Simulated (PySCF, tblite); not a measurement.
# CH2Al2BrF5: geometry, infrared bands and NMR shifts

Wanted: the infrared bands and NMR shifts of CH2Al2BrF5 (`F[C](F)(F)[Al@H-]1[F+][Al@@H-]([Br])[F+]1`), by calculation.

Programs: tblite 0.8.0 and PySCF 2.14.0, with density-fitted response routines of our own. Each step states its level of theory. These are calculated values for one molecule in the gas phase, unless marked as measured. Atoms count from 0, in the outputs and in this text.

**1. The starting structure**

11 atoms, charge 0, multiplicity 1; geometry from: force field or distance geometry start.

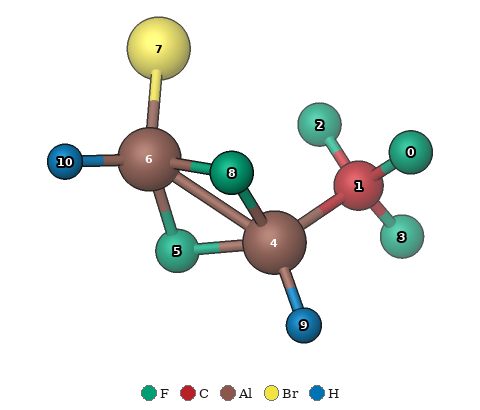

The starting geometry (fluorine teal, carbon red, aluminium brown, bromine yellow, hydrogen blue), atoms numbered.

**2. Geometry optimisation with GFN2-xTB**

The job: settings as JSON, then the geometry in Å.

```
{"job": {"kind": "relax", "xc": "GFN2-xTB", "basis": "xTB"}, "charge": 0, "multiplicity": 1}
F     -2.058400    -0.088300     1.561900
C     -1.738800    -0.284200     0.218200
F     -1.230500    -1.561400     0.031600
F     -2.857700    -0.035100    -0.541000
Al    -0.252600     0.981300    -0.146800
F      0.873900     0.484600    -1.453900
Al     1.907500    -0.249600    -0.166400
Br     1.551600    -2.575200    -0.099100
F      1.062800     0.715300     1.071600
H     -0.699700     2.507900    -0.261700
H      3.447300     0.107400    -0.240300
```

On the command line:

```bash
$ OMP_NUM_THREADS=1 python probes_run.py task.json out
```

One launch serves the whole session: the jobs run in the order shown.

What it wrote:

```text
step      E/eV     max force
  0    -905.64421    3.951
  1    -906.05723    2.399
  2    -906.39338    0.999
  3    -906.44451    0.796
  4    -906.56979    0.682
  5    -906.59356    0.666
  6    -906.64261    0.321
  7    -906.64786    0.250
  8    -906.65576    0.189
  9    -906.65917    0.199
 10    -906.66553    0.261
 11    -906.67712    0.386
 12    -906.70057    0.563
 13    -906.73260    0.643
 14    -906.75890    0.482
 15    -906.77687    0.305
 16    -906.78883    0.355
 17    -906.81552    0.599
 18    -906.85527    0.631
 19    -906.90626    1.128
 20    -906.92464    1.794
 21    -907.03354    1.243
 22    -907.11092    2.112
 23    -907.06907    1.337
 24    -907.20513    0.453
 25    -907.23425    0.402
 26    -907.24682    0.324
 27    -907.26118    0.240
 28    -907.26770    0.263
 29    -907.27905    0.238
 30    -907.28458    0.149
 31    -907.28753    0.149
 32    -907.29035    0.170
 33    -907.29546    0.227
 34    -907.30332    0.277
 35    -907.31238    0.231
 36    -907.31812    0.181
 37    -907.32083    0.117
 38    -907.32276    0.147
 39    -907.32511    0.161
 40    -907.32778    0.207
 41    -907.33033    0.194
 42    -907.33224    0.119
 43    -907.33350    0.083
 44    -907.33467    0.097
 45    -907.33616    0.114
 46    -907.33812    0.153
 47    -907.34084    0.175
 48    -907.34429    0.203
 49    -907.34776    0.163
 50    -907.35067    0.139
 51    -907.35339    0.111
 52    -907.35642    0.156
 53    -907.36026    0.175
 54    -907.36009    0.535
 55    -907.36675    0.178
 56    -907.36875    0.129
 57    -907.37163    0.168
 58    -907.37336    0.150
 59    -907.37717    0.153
 60    -907.38200    0.137
 61    -907.38515    0.147
 62    -907.38673    0.121
 63    -907.38819    0.125
 64    -907.39000    0.117
 65    -907.39173    0.219
 66    -907.39469    0.150
 67    -907.39758    0.142
 68    -907.40022    0.115
 69    -907.40176    0.118
 70    -907.40311    0.169
 71    -907.40338    0.196
 72    -907.40444    0.071
 73    -907.40483    0.052
 74    -907.40548    0.053
 75    -907.40613    0.076
 76    -907.40663    0.046
 77    -907.40688    0.041
 78    -907.40706    0.044
 79    -907.40730    0.045
 80    -907.40769    0.044
 81    -907.40817    0.051
 82    -907.40854    0.042
 83    -907.40873    0.041
 84    -907.40886    0.036
 85    -907.40901    0.037
 86    -907.40923    0.043
 87    -907.40957    0.058
 88    -907.40999    0.065
 89    -907.41034    0.056
 90    -907.41050    0.032
 91    -907.41056    0.023
 92    -907.41062    0.026
 93    -907.41072    0.037
 94    -907.41088    0.048
 95    -907.41107    0.044
 96    -907.41120    0.031
 97    -907.41126    0.027
 98    -907.41129    0.017
 99    -907.41132    0.014
100    -907.41135    0.022
101    -907.41140    0.028
102    -907.41147    0.034
103    -907.41157    0.031
104    -907.41165    0.022
105    -907.41169    0.013
106    -907.41170    0.012
107    -907.41171    0.017
108    -907.41174    0.022
109    -907.41178    0.024
110    -907.41184    0.017
111    -907.41187    0.009
```

Relaxation path: (not every step is listed)

```csv
step,energy from step 0 (eV),largest force (eV/Å)
0,0.0000,3.9512
1,-0.4130,2.3986
2,-0.7492,0.9990
3,-0.8003,0.7956
4,-0.9256,0.6824
5,-0.9493,0.6663
6,-0.9984,0.3212
7,-1.0036,0.2499
8,-1.0115,0.1887
17,-1.1713,0.5990
26,-1.6026,0.3236
35,-1.6682,0.2315
44,-1.6905,0.0967
53,-1.7160,0.1753
62,-1.7425,0.1206
71,-1.7592,0.1963
80,-1.7635,0.0439
89,-1.7661,0.0565
98,-1.7671,0.0175
106,-1.7675,0.0124
107,-1.7675,0.0170
108,-1.7675,0.0218
109,-1.7676,0.0240
110,-1.7676,0.0167
111,-1.7677,0.0087
```

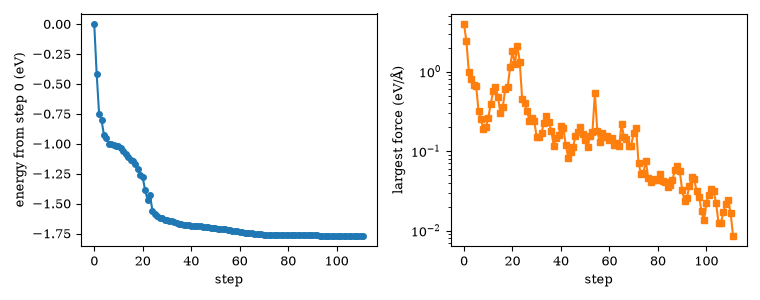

Energy and force, step by step.

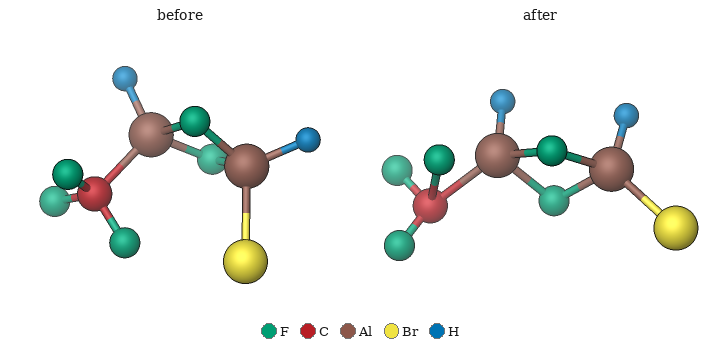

The geometry before (left) and after (right).

Distances of close pairs at the start and the end, largest changes first:

```csv
bond,before (Å),after (Å),change (Å)
F0–Al4,2.706,1.706,-1.001
F0–C1,1.395,2.052,+0.657
Al4–Al6,2.486,2.729,+0.243
C1–Al4,1.986,2.116,+0.130
Al6–Br7,2.354,2.231,-0.123
C1–F2,1.387,1.286,-0.101
C1–F3,1.375,1.291,-0.083
Al4–H9,1.595,1.512,-0.083
```

The next job starts from the end point, and lists it.

**3. Infrared spectrum with GFN2-xTB**

The job: settings as JSON, then the geometry in Å.

```
{"job": {"kind": "ir", "xc": "GFN2-xTB", "basis": "xTB"}, "charge": 0, "multiplicity": 1}
F     -1.524202     0.249748     1.480606
C     -2.247871    -0.251804    -0.373309
F     -3.051042    -1.180009     0.010649
F     -2.943355     0.822971    -0.543770
Al    -0.351212     0.441970     0.257034
F      0.604454    -0.559030    -0.972705
Al     2.231679    -0.319628    -0.187061
Br     3.575438    -2.097105    -0.086748
F      1.142252    -0.012123     1.227582
H     -0.122870     1.864035    -0.203084
H      2.692153     1.043646    -0.635159
```

What it wrote:

```text
mode    cm-1     km/mol
  1      31.0      1.61
  2      44.4      1.79
  3      61.8      1.50
  4      71.7      2.48
  5     101.5      9.37
  6     126.4      5.90
  7     158.9      5.28
  8     178.0     34.41
  9     194.5     29.23
 10     245.0     14.15
 11     289.0     32.59
 12     309.2      4.07
 13     393.4     61.02
 14     407.1    163.23
 15     424.8      8.53
 16     454.5     63.35
 17     512.1     28.27
 18     549.0     16.56
 19     590.5    433.03
 20     604.9    322.79
 21     617.0    200.41
 22     666.3    232.06
 23     740.0    113.04
 24    1202.7    319.92
 25    1304.0    186.93
 26    1951.7      7.62
 27    1983.2    169.08
```

Which atoms move in the most intense modes:

```csv
cm⁻¹,km/mol,atoms
407,163.2,"F8 31 %, F5 18 %, Al6 14 %, Al4 11 %"
590,433.0,"H9 25 %, F2 20 %, F3 18 %, H10 13 %"
605,322.8,"H9 25 %, H10 17 %, Al6 16 %, F2 14 %"
617,200.4,"H9 50 %, H10 12 %"
666,232.1,"F0 28 %, H10 28 %, Al4 17 %, H9 16 %"
1203,319.9,"C1 67 %, F3 24 %"
1304,186.9,"C1 64 %, F2 24 %, F3 11 %"
1983,169.1,H10 90 %
```

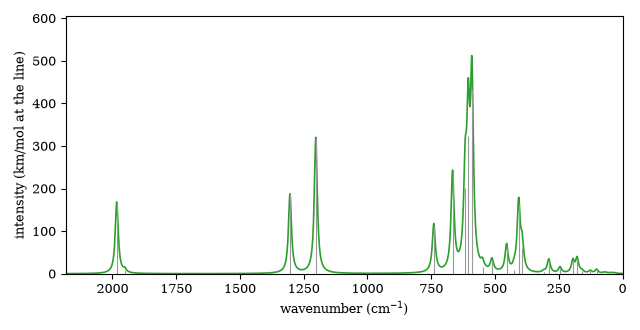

The infrared spectrum from these modes, unscaled. Lines are broadened to a width of 14 cm⁻¹ (Lorentzian).

The optimised geometry no longer has the bonds of the starting formula, so what follows describes that rearranged structure.

**4. Nuclear shieldings: PBE0/pcSseg-1**

The job, as its differences from that of step 3:

```diff
@@ -1,2 +1,2 @@
-{"job": {"kind": "ir", "xc": "GFN2-xTB", "basis": "xTB"}, "charge": 0, "multiplicity": 1}
+{"job": {"kind": "nmr", "xc": "PBE0", "basis": "pcSseg-1"}, "charge": 0, "multiplicity": 1}
 F     -1.524202     0.249748     1.480606
```

Method: GIAO PBE0/pcSseg-1 NMR shielding, non-relativistic, gas phase.

What it wrote:

```text
coarse grid: 56664 points
cycle   1  E = -3596.2060758597  dE = -2.029e-01  |g| = 1.262e+00  |ddm| = 3.213e+00
cycle   2  E = -3595.6895519364  dE =  5.165e-01  |g| = 2.074e+00  |ddm| = 1.639e+00
cycle   3  E = -3596.3851278407  dE = -6.956e-01  |g| = 4.176e-01  |ddm| = 1.261e+00
cycle   4  E = -3596.4091127763  dE = -2.398e-02  |g| = 1.633e-01  |ddm| = 3.092e-01
cycle   5  E = -3596.4126323115  dE = -3.520e-03  |g| = 3.573e-02  |ddm| = 8.858e-02
cycle   6  E = -3596.4127924215  dE = -1.601e-04  |g| = 9.745e-03  |ddm| = 2.112e-02
cycle   7  E = -3596.4128054119  dE = -1.299e-05  |g| = 3.674e-03  |ddm| = 6.007e-03
cycle   8  E = -3596.4128073255  dE = -1.914e-06  |g| = 6.116e-04  |ddm| = 1.996e-03
final grid: 116832 points
cycle   9  E = -3596.4126099466  dE = -1.381e-07  |g| = 8.493e-04  |ddm| = 1.267e-03
cycle  10  E = -3596.4126098020  dE =  1.446e-07  |g| = 1.307e-03  |ddm| = 1.113e-03
cycle  11  E = -3596.4126100613  dE = -2.593e-07  |g| = 1.096e-04  |ddm| = 6.423e-04
cycle  12  E = -3596.4126100633  dE = -1.994e-09  |g| = 2.417e-05  |ddm| = 8.570e-05
cycle  13  E = -3596.4126100634  dE = -9.368e-11  |g| = 8.895e-06  |ddm| = 1.734e-05
converged SCF energy = -3596.4126100634

GIAO shielding tensors (ppm)
atom      isotropic    diamagn.    paramagn.     s11        s22        s33       span
  0 F      237.364     472.967    -235.603    117.334    228.392    366.366    249.032
  1 C      -65.035     257.530    -322.565   -251.620     13.332     43.184    294.804
  2 F       55.704     469.953    -414.248   -212.139    105.148    274.104    486.242
  3 F       23.505     470.643    -447.138   -283.599     89.014    265.100    548.699
  4 Al     502.885     790.450    -287.565    448.922    482.567    577.166    128.244
  5 F      325.656     473.649    -147.993    277.611    326.435    372.922     95.311
  6 Al     439.936     792.550    -352.614    382.667    383.025    554.117    171.450
  7 Br    2734.314    3124.311    -389.997   2512.093   2645.475   3045.374    533.281
  8 F      329.915     473.697    -143.781    283.607    329.910    376.230     92.623
  9 H       27.829      29.485      -1.657     23.571     26.544     33.370      9.799
 10 H       27.537      28.253      -0.717     22.514     26.030     34.067     11.553
```

It took 67 s on 1 thread of Arm Neoverse N1, shared host; peak memory 0.84 GiB.

The references, computed at this level on geometries of the same kind, shield at (ppm): ¹H TMS 31.72, ¹³C TMS 186.9, ¹⁹F CFCl3 170.9, ²⁷Al AlH4- 490.0, ⁷⁹Br HBr 2622. Their shielding less the atom's gives the shift. The references are single molecules in the gas phase, so shifts against H2O, NH3, PH3, H3PO4 or CFCl3 are not on the usual liquid scales and can be off by tens of ppm. Shifts against hydride references such as AlH4− lie on their own scale. Each atom is listed at this fixed geometry, with no averaging over motion; a spectrum would average atoms that exchange fast.

| atoms | σ (ppm) | δ (ppm) |
| --- | --- | --- |
| C1 | -65.0 | 252.0 |
| H10 | 27.54 | 4.18 |
| H9 | 27.83 | 3.89 |
| F3 | 23.5 | 147.4 |
| F2 | 55.7 | 115.2 |
| F0 | 237.4 | -66.4 |
| F5 | 325.7 | -154.7 |
| F8 | 329.9 | -159.0 |
| Al6 | 439.9 | 50.0 |
| Al4 | 502.9 | -12.9 |
| Br7 | 2734 | -112 |

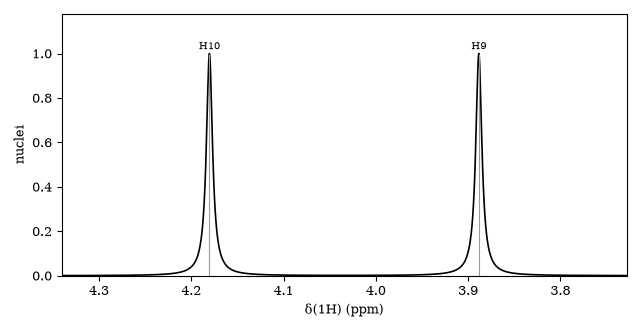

¹H lines at the computed shifts, without couplings. Lines are broadened to a width of 0.01 ppm (Lorentzian).

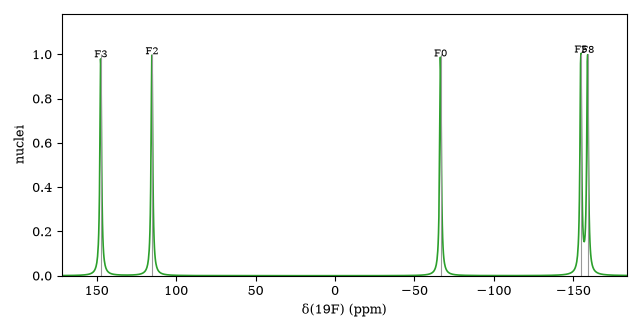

¹⁹F lines at the computed shifts, without couplings. Lines are broadened to a width of 1 ppm (Lorentzian).

The run also stored atomic charges by several schemes (e):

| atoms | Mulliken | IAO | Hirshfeld | ESP fit |
| --- | --- | --- | --- | --- |
| F0 | -0.49 | -0.52 | -0.26 | -0.34 |
| C1 | 0.42 | 0.47 | 0.19 | 0.25 |
| F2 | -0.14 | -0.15 | 0.00 | -0.01 |
| F3 | -0.16 | -0.15 | 0.00 | -0.04 |
| Al4 | 1.17 | 1.13 | 0.45 | 0.69 |
| F5 | -0.52 | -0.52 | -0.18 | -0.31 |
| Al6 | 1.08 | 1.00 | 0.47 | 0.61 |
| Br7 | -0.37 | -0.28 | -0.16 | -0.21 |
| F8 | -0.52 | -0.51 | -0.17 | -0.21 |

IAO charges:

```csv
atom,value (e)
F0,-0.52
C1,0.47
F2,-0.15
F3,-0.15
Al4,1.13
F5,-0.52
Al6,1.00
Br7,-0.28
F8,-0.51
H9,-0.25
H10,-0.23
```

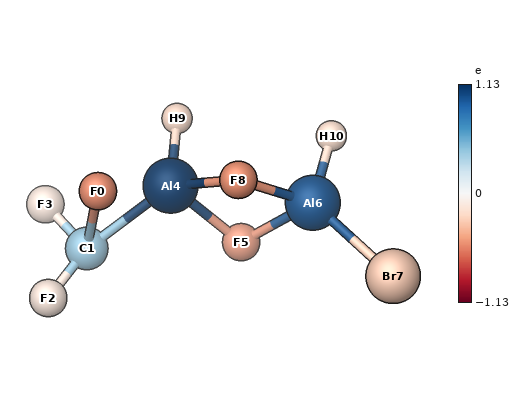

IAO charges, as colours on the atoms.

Mayer bond orders: F0–C1 0.18, C1–F2 1.16, C1–F3 1.12, C1–Al4 0.37, Al4–F5 0.38, F5–Al6 0.43, Al6–Br7 1.01, Al6–F8 0.44, F8–Al4 0.40.

**5. Summary of results**

| quantity | value |
| --- | --- |
| strongest single infrared mode (GFN2-xTB) | 590 cm⁻¹, 433 km/mol |
| zero-point energy (GFN2-xTB) | 20.3 kcal/mol |
| ¹³C shifts against TMS (PBE0/pcSseg-1) | 252.0 ppm |
| ¹H shifts against TMS (PBE0/pcSseg-1) | 4.18, 3.89 ppm |
| ¹⁹F shifts against CFCl3 (PBE0/pcSseg-1) | 147.4, 115.2, -66.4, -154.7, -159.0 ppm |
| ²⁷Al shifts against AlH4- (PBE0/pcSseg-1) | 50.0, -12.9 ppm |
| ⁷⁹Br shifts against HBr (PBE0/pcSseg-1) | -112 ppm |

What this shows: The optimisation took 111 steps and gained 1.768 eV; among the close pairs (by a distance rule), F0–Al4 changed most, from 2.706 to 1.706 Å. All 27 modes are real, so the xTB geometry is a minimum. The strongest single mode, at 590 cm⁻¹, is spread over several atoms, H9, F2, F3, H10 among them. Unscaled tight-binding wavenumbers are off by several per cent, some by more. Its intensities can rank the bands wrongly. The structure rearranged or came apart on optimisation; the results belong to the end geometry, not to the formula as drawn. Shifts at one fixed geometry are not the observed spectrum, which averages over the motion. Spin-orbit coupling is left out, which matters for shieldings and couplings at and beside the heavy atoms.
